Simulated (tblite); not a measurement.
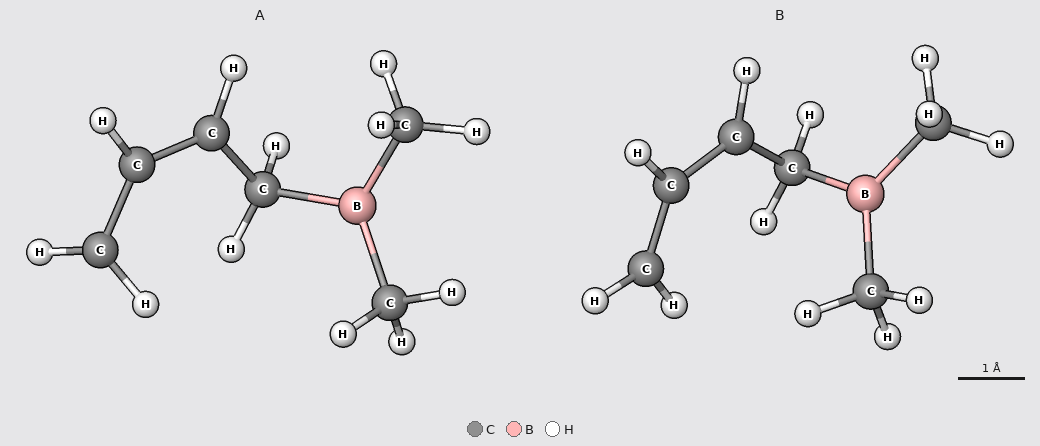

Two geometries of C6H12B (multiplicity 2), drawn at one scale. One is the start of a relaxation, the other its converged end. The picture is a ball-and-stick view, seen face on.

All numbers below come from GFN2-xTB geometry optimisation, gas phase in tblite. 

Which of the two is the end point?

Structure B is the relaxed one. After 115 geometry steps the energy has fallen by 1.212 eV. The largest move after the best rigid fit is that of an H atom, 1.45 Å. By element the largest moves are H 1.45 Å, C 0.68 Å, B 0.28 Å. Some distances before and after: B–C 2.505 → 2.154 Å, C–C 1.450 → 1.358 Å, C–C 1.335 → 1.398 Å, C–H 1.140 → 1.087 Å. Among the angles between lasting bonds that change: C–C–B 108.8° → 89.0°, B–C–H 103.2° → 114.8°, B–C–H 104.7° → 113.2°. Groups turn about C–C by about 55°, B–C by about 20°, C–C by about 20°.

Time and hardware: the GFN2-xTB geometry optimisation behind this (19 atoms in its input) took 0.75 s on one thread of Arm Neoverse V1, with a peak memory of 0.18 GiB. The host was shared with other jobs, which can slow a run.
